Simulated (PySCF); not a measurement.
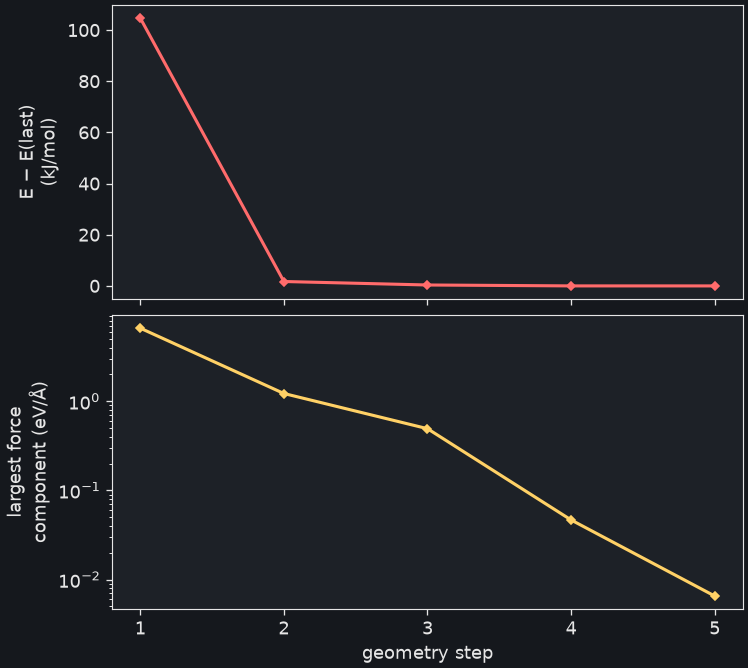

History of a geometry optimisation. The start has point group Cs, which is kept. A held symmetry can leave a saddle point.

System: MoNBr molecule.
Method: RKS-based PBE0, Mo def2-TZVP with ECP28, N def2-TZVP, Br def2-TZVP; non-relativistic Hamiltonian with scalar-relativistic core potentials; density fitting (PySCF).

Question: How did it end, and what did it gain?

Answer: The optimisation met its thresholds at geometry 5, counting the start as the first. The energy fell by about 100 kJ/mol from the first step to the last. The largest force component goes from about 6.6 eV/Å at the start to 7 × 10⁻³ eV/Å at the end.

Timing: the PySCF run behind this (3 atoms in its input) took 7.4 s of wall time on 4 threads (processor not recorded).
